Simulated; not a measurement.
# Li: a closer look at a trial structure, part 2 of 2

This session takes a relaxed cell of Li and sets out to compute bands, density of states and charges, tighten the relaxation, compute its phonons and get its elastic tensor.

DFT PBE, scalar-relativistic, plane waves, PAW.

### 4 Tight relaxation for the response runs, on the response runs' mesh and smearing

Contents of input.yaml:

```yaml
crystal:
  lattice:
    - [0.0, 2.1616240828, 2.1607679895]
    - [2.1610122527, 0.0, 2.1607679895]
    - [2.1610122527, 2.1616240828, 0.0]
  atoms:
    - { symbol: Li, position: [0.5, 0.5, 0.5] }
basis:
  ecutwfc: 420
kpoints:
  mp_grid: { grid: [24, 24, 24] }
hamiltonian:
  xc: pbe
scf:
  occupations: { method: fermi_dirac, width: 0.15 }
output:
  forces: true
  stress: true
  eigenvalues: true
  write_density: true
  write_potential: true
  elf: true
  volumetric_format: npy
relax:
  adjacent_minimum: "off"
  f_tol: 0.001
  max_steps: 60
  cell: { stress_tol: 0.01 }
```

Command:

```sh
dft run input.yaml --threads 1 --pin off --max-ram 2560MiB --backend cpu --events-out ev --progress --plain --runs-dir out
```

Log:

```text
Warning: RAYON_NUM_THREADS=1 ignored (pool sized by the plan → 1); use --threads N
Engine: dft, aarch64-unknown-linux-gnu
Pseudopotentials: kind: paw
Pseudopotential: Li, paw, valence charge 3, recommended cutoff 420 eV (normal), Li.paw
Functional definition: PBE
  parameter kappa = 0.804
  parameter beta = 0.06672455060314922
  exchange = pbe_x(kappa = kappa, mu = beta*pi^2/3)
  correlation = pbe_c(beta = beta)
Crystal: 1 atoms, lattice volume = 20.187 Å³
Basis set: ecut = 420 eV, 411 PW (Γ), exchange–correlation on 48×48×48 points (8 copies of the dense FFT grid, shifted against one another)
Bands: 6, of which v1, the nominal top of the filled ones, is band 2 counted from 1 (1 counted from 0)
Symmetry: 8 space group operations
Space group: Fmmm (ITA 69), of the structure as read, at distance tolerance 2.7e-5 Å
k-points: 1963 of 13824
Non-local potential: Li, projectors of the file, l = 0: 3, l = 1: 2, l = 2: 1
PAW form: soft (Blöchl's): semilocal exchange-correlation on the pseudo side does not see the compensation charge
PAW one-centre angular grid: Li, 110 points (default); XC on 64 Gauss nodes
Initial density: superposition of atomic densities (neutral atoms: chi_scale 0, normalization atom), corrected by the library's trained network
Initial wavefunctions: pseudopotential atomic-orbital guess
Functional: x = pbe(κ = 0.804, μ = 0.2195149727645171), c = pbe(β = 0.06672455060314922)
SCF iter   1: F=—  HF=-204.706202 eV  |F-HF|=—  |Δ(HF+E_count)|=         —  Δρ=2.13e-4  dr2=9.54e-6  ethr=1.77e-3  ⟨swp⟩=4.3  Hψ=90514  notcnv=0
preconditioner: auto → none  [metal: Δε(μ)=0.013 eV  Ē_g=10.551 eV  σ=0.150 eV  W_gap=0.02  n_scr=0 (ndim 8)  ℏωp=8.3 eV  f_vac=0.000  D(μ)=0.48/eV (n_scr^D=0)]
SCF iter   2: F=—  HF=-204.706202 eV  |F-HF|=—  |Δ(HF+E_count)|=   5.03e-7  Δρ=1.09e-4  dr2=2.52e-6  ethr=3.18e-7  ⟨swp⟩=1.9  Hψ=29509  notcnv=0
iter 3 did not close the SCF: its close was put off for the readings that it lacked (scf_convergence_deferred on its scf_iter line)
SCF iter   3: F=-204.706203 eV  HF=-204.706203 eV  |F-HF|=1.49e-9  |Δ(HF+E_count)|=   1.12e-6  Δρ=4.47e-6  dr2=3.22e-9  ethr=8.42e-8  ⟨swp⟩=1.6  Hψ=12946  notcnv=0
iter 4 did not close the SCF: its close was put off for the readings that it lacked (scf_convergence_deferred on its scf_iter line)
SCF iter   4: F=-204.706203 eV  HF=-204.706203 eV  |F-HF|=8.94e-11  |Δ(HF+E_count)|=   1.43e-9  Δρ=8.44e-7  dr2=1.24e-10  ethr=1.07e-10  ⟨swp⟩=2.4  Hψ=14830  notcnv=0
iter 5 did not close the SCF: its close was put off for the readings that it lacked (scf_convergence_deferred on its scf_iter line)
SCF iter   5: F=-204.706203 eV  HF=-204.706203 eV  |F-HF|=7.36e-12  |Δ(HF+E_count)|=  8.82e-11  Δρ=3.30e-7  dr2=1.71e-11  ethr=4.14e-12  ⟨swp⟩=1.1  Hψ=12026  notcnv=0
SCF iter   6: F=-204.706203 eV  HF=-204.706203 eV  |F-HF|=5.68e-14  |Δ(HF+E_count)|=  8.07e-12  Δρ=7.61e-8  dr2=8.69e-13  ethr=1.00e-12  ⟨swp⟩=2.6  Hψ=34031  notcnv=0
SCF 1 converged in 6 iterations: F = -204.706203 eV  dr2 = 8.69e-13
relax step   1: F+E_penalty+E_count = -204.70620275 eV  Δ(F+E_penalty+E_count) = +0.000e0 eV  max|allowed force component| = 0.000e0 eV/Å  Δτ_max = 0.0000 Å  P = +0.057 GPa  Ω = 20.187 Å³  (6 SCF iters, dr2 threshold 1.00e-7 eV, accepted)
Crystal: 1 atoms, lattice volume = 20.226 Å³
Initial density: handed on by an earlier stage of this run
Initial wavefunctions: those handed on with the density
iter 1 solved again at ethr=1.03e-9 eV; its pass at ethr=3.10e-3 eV (dr2=3.10e-8 eV) is discarded
SCF iter   1: F=—  HF=-204.706212 eV  |F-HF|=—  |Δ(HF+E_count)|=         —  Δρ=1.10e-5  dr2=3.03e-8  ethr=1.03e-9  ⟨swp⟩=2.0  Hψ=117080  notcnv=0
preconditioner: auto → none  [metal: Δε(μ)=0.014 eV  Ē_g=10.538 eV  σ=0.150 eV  W_gap=0.02  n_scr=0 (ndim 8)  ℏωp=8.3 eV  f_vac=0.000  D(μ)=0.48/eV (n_scr^D=0)]
SCF iter   2: F=-204.706213 eV  HF=-204.706213 eV  |F-HF|=1.65e-8  |Δ(HF+E_count)|=   7.70e-7  Δρ=5.51e-6  dr2=7.45e-9  ethr=2.80e-10  ⟨swp⟩=3.9  Hψ=39355  notcnv=0
SCF 2 converged in 2 iterations: F = -204.706213 eV  dr2 = 7.45e-9
relax step   2: F+E_penalty+E_count = -204.70621315 eV  Δ(F+E_penalty+E_count) = -1.040e-5 eV  max|allowed force component| = 0.000e0 eV/Å  Δτ_max = 0.0000 Å  P = +0.031 GPa  Ω = 20.226 Å³  energy of the carried Pulay correction = -2.536e-7 eV  (2 SCF iters, dr2 threshold 8.40e-9 eV, accepted)
Crystal: 1 atoms, lattice volume = 20.272 Å³
iter 1 solved again at ethr=2.89e-9 eV; its pass at ethr=3.10e-3 eV (dr2=8.68e-8 eV) is discarded
SCF iter   1: F=—  HF=-204.706217 eV  |F-HF|=—  |Δ(HF+E_count)|=         —  Δρ=1.85e-5  dr2=8.54e-8  ethr=2.89e-9  ⟨swp⟩=2.3  Hψ=117093  notcnv=0
preconditioner: auto → none  [metal: Δε(μ)=0.014 eV  Ē_g=10.523 eV  σ=0.150 eV  W_gap=0.02  n_scr=0 (ndim 8)  ℏωp=8.2 eV  f_vac=0.000  D(μ)=0.48/eV (n_scr^D=0)]
SCF iter   2: F=—  HF=-204.706217 eV  |F-HF|=—  |Δ(HF+E_count)|=   6.60e-7  Δρ=9.34e-6  dr2=2.13e-8  ethr=2.85e-9  ⟨swp⟩=1.0  Hψ=11866  notcnv=0
SCF iter   3: F=-204.706217 eV  HF=-204.706217 eV  |F-HF|=5.60e-12  |Δ(HF+E_count)|=   4.33e-8  Δρ=3.07e-7  dr2=7.14e-12  ethr=8.35e-11  ⟨swp⟩=3.8  Hψ=41365  notcnv=0
SCF 3 converged in 3 iterations: F = -204.706217 eV  dr2 = 7.14e-12
relax step   3: F+E_penalty+E_count = -204.70621720 eV  Δ(F+E_penalty+E_count) = -4.055e-6 eV  max|allowed force component| = 0.000e0 eV/Å  Δτ_max = 0.0000 Å  P = -0.000 GPa  Ω = 20.272 Å³  energy of the carried Pulay correction = -5.541e-7 eV  (3 SCF iters, dr2 threshold 2.50e-9 eV, accepted)
Initial wavefunctions: pseudopotential atomic-orbital guess (no wavefunctions were taken with the density)
iter 1 solved again at ethr=1.85e-10 eV; its pass at ethr=3.10e-3 eV (dr2=5.54e-9 eV) is discarded
SCF iter   1: F=—  HF=-204.706217 eV  |F-HF|=—  |Δ(HF+E_count)|=         —  Δρ=4.03e-7  dr2=1.09e-11  ethr=1.85e-10  ⟨swp⟩=3.4  Hψ=130996  notcnv=0
preconditioner: auto → none  [metal: Δε(μ)=0.014 eV  Ē_g=10.522 eV  σ=0.150 eV  W_gap=0.02  n_scr=0 (ndim 8)  ℏωp=8.2 eV  f_vac=0.000  D(μ)=0.48/eV (n_scr^D=0)]
SCF iter   2: F=—  HF=-204.706218 eV  |F-HF|=—  |Δ(HF+E_count)|=   8.06e-7  Δρ=1.85e-7  dr2=1.17e-12  ethr=3.63e-13 (applied; sched 1.00e-12)  ⟨swp⟩=2.0  Hψ=15333  notcnv=0
SCF iter   3: F=-204.706218 eV  HF=-204.706218 eV  |F-HF|=8.53e-13  |Δ(HF+E_count)|=  6.96e-12  Δρ=5.34e-8  dr2=9.76e-14  ethr=1.00e-12  ⟨swp⟩=3.4  Hψ=26297  notcnv=0
SCF 4 converged in 3 iterations: F = -204.706218 eV  dr2 = 9.76e-14
relax step   4: F+E_penalty+E_count = -204.70621776 eV  Δ(F+E_penalty+E_count) = -5.552e-7 eV  max|allowed force component| = 0.000e0 eV/Å  Δτ_max = 0.0000 Å  P = -0.001 GPa  Ω = 20.272 Å³  stress off target by 1.20e-3 GPa  SCF on the basis re-selected at this cell (its energy is not comparable with the rows above)  (3 SCF iters)
basis re-selected at this cell: Δ(F+E_penalty+E_count) = -5.552e-7 eV, ΔP = -0.000 GPa vs the last step (what re-selecting the basis moved, of the pressure what is left beyond the Pulay correction that the steps carried, after the strain that the cell walked since its last selection, with what the two solves' SCF thresholds leave and, on support functions, any second-order correction that the steps lacked; it is no measure of the basis error at this ecutwfc). This SCF's stress stands 1.20e-3 GPa from its target on what of the cell is left free (relax.cell.stress_tol is 1.00e-2 GPa) and its largest allowed force component is 0.00e0 eV/Å (relax.f_tol is 1.00e-3 eV/Å): within both
SCF converged after 3 iterations
Free energy (F): -204.706218 eV
Harris-Foulkes:  -204.706218 eV  (|F-HF|=8.53e-13)
Internal energy: -204.671101 eV  (E = F + TS)
E sigma→0 (E₀):  -204.688659 eV
Entropy (-TS):   -0.035117 eV (-35.117 meV/atom)
Fermi energy:    1.008811 eV
--- Per-component energies (eV) ---
  E_band       = -91.302216
  E_kinetic    = 21.222129
  E_local      = -132.176278  (includes V_loc(G=0)·N_el)
  E_nonlocal   = -33.246268
  E_hartree    = 39.248820
  E_xc         = -10.068587
  E_vxc        = -12.960897  (∫ρ·V_xc dr)
  E_paw        = -21.011668  (= ΣΔE_a)
  E_vpaw       = -12.638547  (= ΣTr[D̂ρ^β])
  E_aug_tail   = 0.000005  (compensation charges beyond the density's cutoff)
  E_ewald      = -68.639252
  E_smearing   = -0.035117  (= −TS)
  E_closure    = 0.000000  (closes the sum)
  Σ components = -204.706218   (vs F -204.706218, Δ=0.00e0)
--- Forces (eV/Å), atoms counted from 1 ---
  atom   1  Li     0.00000000     0.00000000     0.00000000
  max |Σ_I F_I| component: 1.58e-30 eV/Å
--- Stress (GPa, compression-positive) ---
       -0.000338       0.000000       0.000000
        0.000000      -0.001198       0.000000
        0.000000       0.000000       0.000003
  P = ⅓ Tr σ = -0.0005 GPa (-0.005 kbar)
--- Band table (eV; the first three rows and the last of 1963) ---
  k-point 0: bands = ["-45.4926", "-2.5507", "15.3733", "15.3734", "15.3737", "19.2516"]
  k-point 1: bands = ["-45.4923", "-2.5196", "15.0113", "15.2978", "15.2978", "18.7682"]
  k-point 2: bands = ["-45.4914", "-2.4263", "14.0702", "15.1016", "15.1020", "18.4753"]
  k-point 1962: bands = ["-45.4688", "2.5560", "5.7222", "9.4540", "9.4551", "11.6502"]
--- Relaxed structure (3 steps of the walk, 3 accepted, 1 SCFs on fresh bases) ---
  F+E_penalty+E_count = -204.70621776 eV   max|allowed force component| = 0.000e0 eV/Å   (the final SCF, on the basis selected at the relaxed cell)
  cell:  # Å, volume = 20.2719 Å³
    - [0.0, 2.164560912828517, 2.163847838777473]
    - [2.164051638628559, 0.0, 2.163847838777473]
    - [2.164051638628559, 2.164560912828517, 0.0]
  atoms:
    - { symbol: Li, position: [0.5, 0.5, 0.5] }
```

Run time: 64 s. Hardware: 1 thread of Arm Neoverse V1, shared host; peak memory 0.65 GiB.

The steps of the relaxation:

| step | E - E(step 1) (eV/cell) | largest force component (eV/Å) | pressure (GPa) | volume (Å³) |
| --- | --- | --- | --- | --- |
| 1 | 0.0000 | 0.0000 | 0.06 | 20.19 |
| 2 | 0.0000 | 0.0000 | 0.03 | 20.23 |
| 3 | 0.0000 | 0.0000 | 0.00 | 20.27 |
| 4 | 0.0000 | 0.0000 | 0.00 | 20.27 |

Step 1 is the start. Step 4 repeats the geometry before it on a plane-wave basis chosen anew for that cell, so its energy need not be comparable with the rows above.

Lengths and angles in the start's conventional setting:

|  | before | after | change |
| --- | --- | --- | --- |
| a (Å) | 4.322 | 4.328 | +0.1 % |
| b (Å) | 4.323 | 4.329 | +0.1 % |
| c (Å) | 4.322 | 4.328 | +0.1 % |
| volume (Å³/atom) | 20.19 | 20.27 | +0.4 % |
| shortest distance (Å) | 3.056 | 3.060 | +0.1 % |
| space group (0.01 Å) | Fm-3m | Fm-3m | same |

Axes a, b and c in the maps are those of this run's conventional cell (a, b, c = 4.328, 4.329, 4.328 Å).

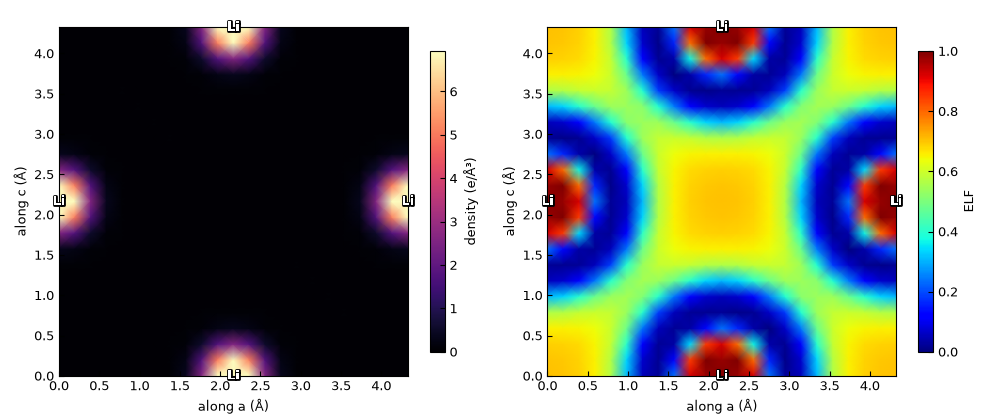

Density (left) and ELF (right) in a lattice plane of the grid's cell (edges 4.33 and 4.33 Å, at 0.000 of the third edge), which holds Li. Only atoms in the plane are labelled; the density scale stops at 6.93 e/Å³. Both are smooth fields of the valence electrons: close to the nuclei they are not physical.

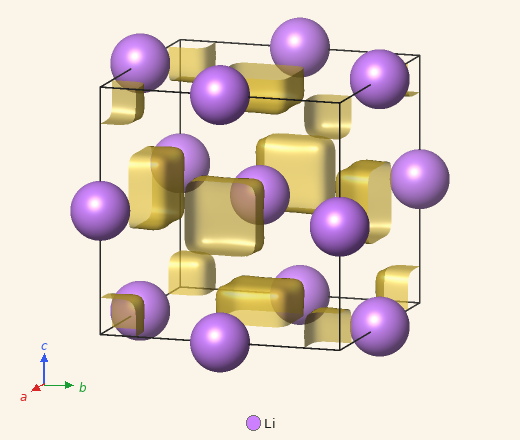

Surface of ELF = 0.64, drawn in one cell.

The highest ELF values outside the cores: 0.70 between the atoms, 2.2 Å from Li.

### 5 Changed: symmetry.detect false, mp_grid.grid [12, 12, 12], xc pbesol

Contents of input.yaml:

```yaml
crystal:
  lattice:
    - [0.0, 2.1645609128, 2.1638478388]
    - [2.1640516386, 0.0, 2.1638478388]
    - [2.1640516386, 2.1645609128, 0.0]
  atoms:
    - { symbol: Li, position: [0.5, 0.5, 0.5] }
  symmetry: { detect: false }
basis:
  ecutwfc: 420
kpoints:
  mp_grid: { grid: [12, 12, 12] }
hamiltonian:
  xc: pbesol
scf:
  occupations: { method: fermi_dirac, width: 0.15 }
output:
  forces: true
  eigenvalues: true
  stress: true
```

Command:

```sh
dft run input.yaml --threads 1 --pin off --max-ram 2560MiB --backend cpu --events-out ev --progress --plain --runs-dir out
```

Log, cut to the lines that bear on the results:

```text
Warning: RAYON_NUM_THREADS=1 ignored (pool sized by the plan → 1); use --threads N
[...]
[... 2 set-up lines as earlier in the session ...]
Functional definition: PBEsol
[...]
Crystal: 1 atoms, lattice volume = 20.272 Å³
Basis set: ecut = 420 eV, 411 PW (Γ), exchange–correlation on 48×48×48 points (8 copies of the dense FFT grid, shifted against one another)
Bands: 6, of which v1, the nominal top of the filled ones, is band 2 counted from 1 (1 counted from 0)
Symmetry: 1 space group operations
k-points: 868 of 1728 (time reversal used)
[...]
SCF iter   1: F=—  HF=-203.018720 eV  |F-HF|=—  |Δ(HF+E_count)|=         —  Δρ=1.47e-3  dr2=1.34e-4  ethr=1.77e-3  ⟨swp⟩=4.3  Hψ=39716  notcnv=0
[...]
SCF iter   6: F=-203.018146 eV  HF=-203.018146 eV  |F-HF|=2.84e-14  |Δ(HF+E_count)|=  2.84e-13  Δρ=1.02e-9  dr2=9.93e-17  ethr=1.00e-12  ⟨swp⟩=1.0  Hψ=13020  notcnv=0
[...]
SCF converged after 6 iterations
Free energy (F): -203.018146 eV
[...]
E sigma→0 (E₀):  -203.001098 eV
Entropy (-TS):   -0.034096 eV (-34.096 meV/atom)
Fermi energy:    0.990470 eV
[...]
--- Forces (eV/Å), atoms counted from 1 ---
  atom   1  Li    -0.00000000    -0.00000000    -0.00000000
[...]
--- Stress (GPa, compression-positive) ---
       -0.017171      -0.000000      -0.000000
       -0.000000      -0.017953       0.000000
       -0.000000       0.000000      -0.016863
  P = ⅓ Tr σ = -0.0173 GPa (-0.173 kbar)
--- Band table (eV; the first three rows and the last of 868) ---
  k-point 0: bands = ["-44.9170", "-2.5431", "15.4343", "15.4344", "15.4347", "19.2215"]
[...]
```

Wall time 8.8 s (1 thread of Arm Neoverse V1, shared host); peak memory 0.45 GiB.

| run | ending | energy change | pressure (GPa) | gap (eV) | force (eV/Å) | cycles | time |
| --- | --- | --- | --- | --- | --- | --- | --- |
| step 4 | converged | - | 0.0 | 0.00 | 0.00 | 14 | 64 s |
| variant | converged | not comparable | 0.0 | 0.00 | 0.00 | 6 | 8.8 s |

After a change of functional the difference of the totals has no physical meaning; pressure, gap, moments and forces, where computed, barely move.

### 6 Force constants and dispersion

Contents of input.yaml:

```yaml
crystal:
  lattice:
    - [0.0, 2.1645609128, 2.1638478388]
    - [2.1640516386, 0.0, 2.1638478388]
    - [2.1640516386, 2.1645609128, 0.0]
  atoms:
    - { symbol: Li, position: [0.5, 0.5, 0.5] }
basis:
  ecutwfc: 420
kpoints:
  mp_grid: { grid: [24, 24, 24] }
hamiltonian:
  xc: pbe
scf:
  occupations: { method: fermi_dirac, width: 0.15 }
output:
  eigenvalues: true
phonons:
  method: dfpt
  eigenvectors: true
  qmesh: [4, 4, 4]
  temperatures: { t_max: 1000, t_step: 100 }
  qpath:
    path:
      - [[0.0, 0.0, 0.0], [0.0, 0.5, 0.5], [0.2498824, 0.7498824, 0.5]]
      - [[0.7501176, 0.2501176, 0.5], [0.5, 0.0, 0.5], [0.5, 0.25016472, 0.75016472]]
      - [[0.5, 0.74983528, 0.24983528], [0.5, 0.5, 0.0], [0.74995288, 0.5, 0.24995288]]
      - [[0.25004712, 0.5, 0.75004712], [0.0, 0.5, 0.5]]
    npoints: 8
```

Command:

```sh
dft run input.yaml --threads 1 --pin off --max-ram 2560MiB --backend cpu --events-out ev --progress --plain --runs-dir out
```

Log:

```text
Warning: RAYON_NUM_THREADS=1 ignored (pool sized by the plan → 1); use --threads N
[... 8 set-up lines as earlier in the session ...]
Crystal: 1 atoms, lattice volume = 20.272 Å³
Basis set: ecut = 420 eV, 411 PW (Γ), exchange–correlation on 48×48×48 points (8 copies of the dense FFT grid, shifted against one another)
Bands: 6, of which v1, the nominal top of the filled ones, is band 2 counted from 1 (1 counted from 0)
[... 1 set-up line as earlier in the session ...]
k-points: 1963 of 13824
[... 6 set-up lines as earlier in the session ...]
SCF iter   1: F=—  HF=-204.706218 eV  |F-HF|=—  |Δ(HF+E_count)|=         —  Δρ=2.12e-4  dr2=9.55e-6  ethr=1.77e-3  ⟨swp⟩=4.3  Hψ=90520  notcnv=0
preconditioner: auto → none  [metal: Δε(μ)=0.014 eV  Ē_g=10.522 eV  σ=0.150 eV  W_gap=0.02  n_scr=0 (ndim 8)  ℏωp=8.2 eV  f_vac=0.000  D(μ)=0.48/eV (n_scr^D=0)]
SCF iter   2: F=—  HF=-204.706217 eV  |F-HF|=—  |Δ(HF+E_count)|=   1.39e-6  Δρ=1.09e-4  dr2=2.53e-6  ethr=3.18e-7  ⟨swp⟩=1.9  Hψ=29545  notcnv=0
SCF iter   3: F=—  HF=-204.706218 eV  |F-HF|=—  |Δ(HF+E_count)|=   1.52e-6  Δρ=4.54e-6  dr2=3.35e-9  ethr=8.44e-8  ⟨swp⟩=1.6  Hψ=12937  notcnv=0
SCF iter   4: F=—  HF=-204.706218 eV  |F-HF|=—  |Δ(HF+E_count)|=   4.53e-7  Δρ=8.46e-7  dr2=1.26e-10  ethr=1.12e-10  ⟨swp⟩=2.5  Hψ=14808  notcnv=0
SCF iter   5: F=—  HF=-204.706218 eV  |F-HF|=—  |Δ(HF+E_count)|=  8.92e-11  Δρ=3.37e-7  dr2=1.80e-11  ethr=4.22e-12  ⟨swp⟩=1.1  Hψ=12009  notcnv=0
SCF iter   6: F=-204.706218 eV  HF=-204.706218 eV  |F-HF|=0.00e0  |Δ(HF+E_count)|=  8.47e-12  Δρ=7.98e-8  dr2=9.63e-13  ethr=1.00e-12  ⟨swp⟩=3.6  Hψ=25469  notcnv=0
SCF 1 converged in 6 iterations: F = -204.706218 eV  dr2 = 9.63e-13
NSCF: frozen V_eff on 1963 k-points
NSCF: frozen V_eff on 1963 k-points
DFPT response loops at q = (0, 0, 0) (fractional): preconditioner auto → Kerker (q_TF=auto, 1.984 Å⁻¹) (partly filled bands, converged f_vac=0.000); β = 1.00, the filter's whole step (`scf.mixing.beta` (0.50) is not read by the response loops under this deck's `scf.mixing.preconditioner`; to damp them name `kerker` or `kerker_dos`, under which they read `scf.mixing.beta`, and type it under 1.00, their step now; both keys bind the ground state too); Broyden in place of MSR1
NSCF: frozen V_eff on 27648 k-points
NSCF: frozen V_eff on 27648 k-points
DFPT response loops at q = (0, 0, 0.25) (fractional): mixed as the last ones told, above
phonons.qmesh, q = [0.0000, 0.0000, 0.2500]: its response loops start from zero, take more passes and end by a threshold: the memory limit or budget leaves too little room for the subspace of the ground state's own states beside the solves, or none could be made (phonons.method)
NSCF: frozen V_eff on 13832 k-points
DFPT response loops at q = (0, 0, -0.5) (fractional): mixed as the last ones told, above
NSCF: frozen V_eff on 7512 k-points
DFPT response loops at q = (0, 0.25, 0.25) (fractional): mixed as the last ones told, above
NSCF: frozen V_eff on 27648 k-points
DFPT response loops at q = (0, 0.25, -0.5) (fractional): mixed as the last ones told, above
phonons.qmesh, q = [0.0000, 0.2500, -0.5000]: its response loops start from zero, take more passes and end by a threshold: the memory limit or budget leaves too little room for the subspace of the ground state's own states beside the solves, or none could be made (phonons.method)
NSCF: frozen V_eff on 14400 k-points
DFPT response loops at q = (0, 0.25, -0.25) (fractional): mixed as the last ones told, above
NSCF: frozen V_eff on 3926 k-points
DFPT response loops at q = (0, -0.5, -0.5) (fractional): mixed as the last ones told, above
NSCF: frozen V_eff on 7512 k-points
DFPT response loops at q = (0.25, 0, 0.25) (fractional): mixed as the last ones told, above
NSCF: frozen V_eff on 27648 k-points
DFPT response loops at q = (0.25, 0, -0.5) (fractional): mixed as the last ones told, above
phonons.qmesh, q = [0.2500, 0.0000, -0.5000]: its response loops start from zero, take more passes and end by a threshold: the memory limit or budget leaves too little room for the subspace of the ground state's own states beside the solves, or none could be made (phonons.method)
```

Wall time 36 min (1 thread of Arm Neoverse V1, shared host).

Time ran out before the run ended; nothing from it is used below.

### 7 Strained cells: the elastic tensor

Contents of input.yaml:

```yaml
crystal:
  lattice:
    - [0.0, 2.1645609128, 2.1638478388]
    - [2.1640516386, 0.0, 2.1638478388]
    - [2.1640516386, 2.1645609128, 0.0]
  atoms:
    - { symbol: Li, position: [0.5, 0.5, 0.5] }
basis:
  ecutwfc: 420
kpoints:
  mp_grid: { grid: [24, 24, 24] }
hamiltonian:
  xc: pbe
scf:
  occupations: { method: fermi_dirac, width: 0.15 }
output:
  forces: true
  stress: true
  eigenvalues: true
elastic:
  mode: relaxed_ion
  amplitude: 0.005
```

Command:

```sh
dft run input.yaml --threads 1 --pin off --max-ram 2560MiB --backend cpu --events-out ev --progress --plain --runs-dir out
```

Log, cut to the lines that bear on the results:

```text
Warning: RAYON_NUM_THREADS=1 ignored (pool sized by the plan → 1); use --threads N
[...]
[... 3 set-up lines as earlier in the session ...]
[...]
Crystal: 1 atoms, lattice volume = 20.272 Å³
Basis set: ecut = 420 eV, 411 PW (Γ), exchange–correlation on 48×48×48 points (8 copies of the dense FFT grid, shifted against one another)
Bands: 6, of which v1, the nominal top of the filled ones, is band 2 counted from 1 (1 counted from 0)
[... 2 set-up lines as earlier in the session ...]
k-points: 1963 of 13824
[...]
SCF iter   1: F=—  HF=-204.706217 eV  |F-HF|=—  |Δ(HF+E_count)|=         —  Δρ=2.12e-4  dr2=9.56e-6  ethr=1.77e-3  ⟨swp⟩=4.3  Hψ=90520  notcnv=0
[...]
     5.000e-3       0.0557        -204.7062001       3  364602    411   relax 0 steps, max|allowed force component| 0.00e0 eV/Å
     1.000e-2       0.1115        -204.7061472       4  354296    407   relax 0 steps, max|allowed force component| 0.00e0 eV/Å
  strain η (Voigt 12):  stress-route row diagonal C_66 = 11.12 GPa, energy-path curvature d²(F+E_count+ΔE)/dδ²/Ω₀ = 11.12 GPa
    cells at ±δ against ±2δ: C66 11.12 and 11.13 GPa, apart by 0.06 % of the column's largest entry
         δ    σ_12 (GPa)             F (eV)   n_scf  n_hpsi   n_pw
    -1.000e-2      -0.1113        -204.7061473       5  412533    407   relax 0 steps, max|allowed force component| 0.00e0 eV/Å
    -5.000e-3      -0.0556        -204.7062002       3  365016    411   relax 0 steps, max|allowed force component| 0.00e0 eV/Å
     5.000e-3       0.0556        -204.7062002       3  364595    411   relax 0 steps, max|allowed force component| 0.00e0 eV/Å
     1.000e-2       0.1113        -204.7061473       4  354007    407   relax 0 steps, max|allowed force component| 0.00e0 eV/Å
```

Run time: 8.3 min. Hardware: 1 thread of Arm Neoverse V1, shared host; peak memory 0.93 GiB.

### 8 What came out

What follows sums up all 2 parts.

```
                   quantity                 value
                        gap          none (metal)
  states at the Fermi level  0.53 per eV per cell
C11, C12, C44 (relaxed-ion)        16, 12, 11 GPa
```

In words: It comes out metallic. Stability against strain is too close to call: the least eigenvalue, 3.6 GPa, is small, and the k mesh of this metal was not tested. For a metal these values are sensitive to the k mesh.
